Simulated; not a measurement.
# C vacancy in C: how the atoms around it move

A C vacancy in C, a crystal with space group Fd3̄m: neutral, in a supercell of 53 atoms. The atoms were relaxed with PBEsol.

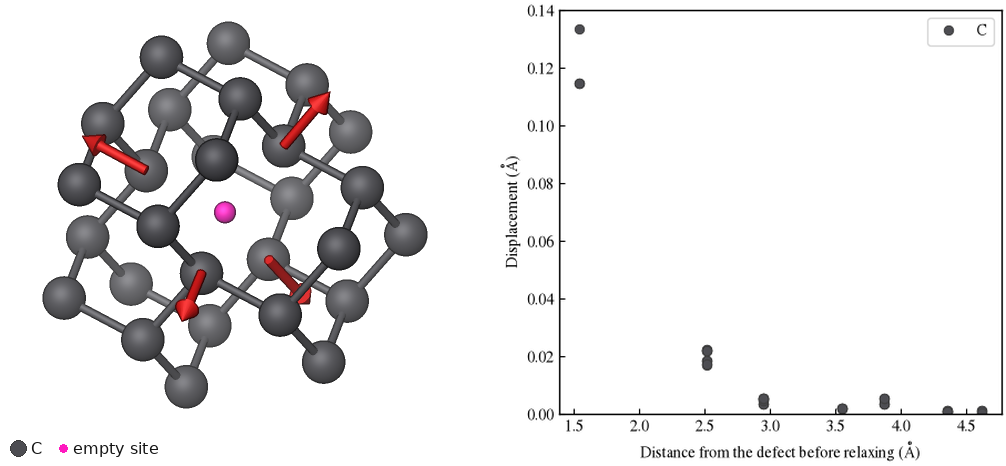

Left: the surroundings of the defect before relaxing, with arrows 11 times as long as the displacements. Right: how far each atom moves.

The nearest neighbours of the empty site are four C. Their distance from it grows from 1.54 to 1.66 Å on average. The largest displacement is 0.13 Å; beyond 3.8 Å, half the shortest distance between a defect and its periodic image, no atom moves by more than 0.01 Å.

The run (relaxation of atoms, PBEsol, C, 53 atoms, k-mesh 2×2×2, cutoff 420 eV) took 19 s on 8 threads of Intel Xeon Platinum 8375C at 2.90GHz (Ice Lake), shared host.
